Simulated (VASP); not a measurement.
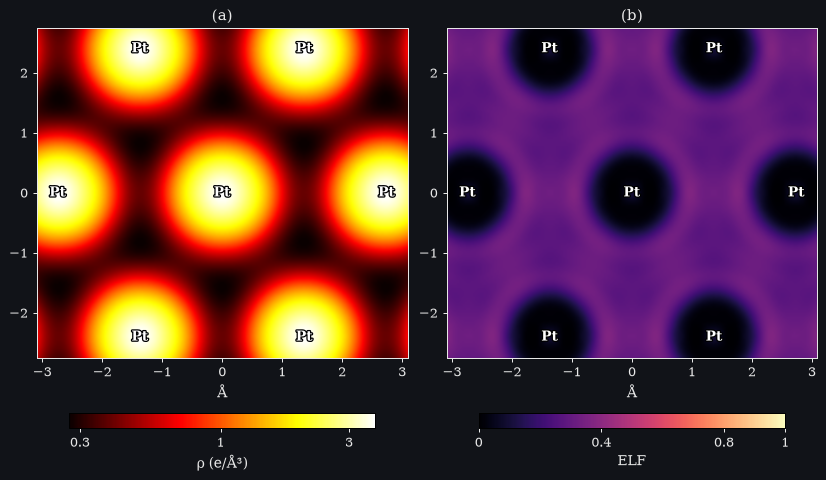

*Pt. (a) valence charge density (pseudo); (b) ELF on the (110) plane of the conventional cell.*

Space group I4/mmm; a generated structure, not necessarily the stable one.

These are results of Kohn-Sham DFT of a periodic cell, PBE, VASP PAW PBE potentials, recommended (VASP 6.6.1), not measurements.

In a PAW calculation such maps are meaningful between the atoms, not at the nuclei.

Input file:

```
SYSTEM = Pt
PREC = Accurate ; ENCUT = 520
EDIFF = 1E-7 ; ISMEAR = 0
SIGMA = 0.1 ; LREAL = .False.
LASPH = .True. ; NELM = 100
ALGO = Fast ; ISIF = 2
LWAVE = .False. ; LCHARG = .True.
GGA = PE ; LELF = .True.
LVHAR = .True. ; NBANDS = 17
```

Launched as:

```sh
cat potpaw_PBE.64/Pt/POTCAR > POTCAR
mpirun -np 1 vasp_std > vasp.out
```

Below, planes, directions and counts refer to the conventional cell (a = 3.40 Å, b = 3.40 Å, c = 2.74 Å, α = 90.01°, β = 90.01°, γ = 90.00°).

**What does the map show?**

Atoms in the plane: Pt.
Pt–Pt (2.74 Å): the density is about 0.39 e/Å³ at the midpoint; the ELF is about 0.35 at the midpoint.
Between the atoms the lowest density in this plane is 0.27 e/Å³.

Time and hardware: the PBE single point behind this (2 atoms in its input) needed 17 s of wall time on one MPI rank of Intel Xeon 6975P-C (Granite Rapids). The host was shared with other jobs, which can slow a run.
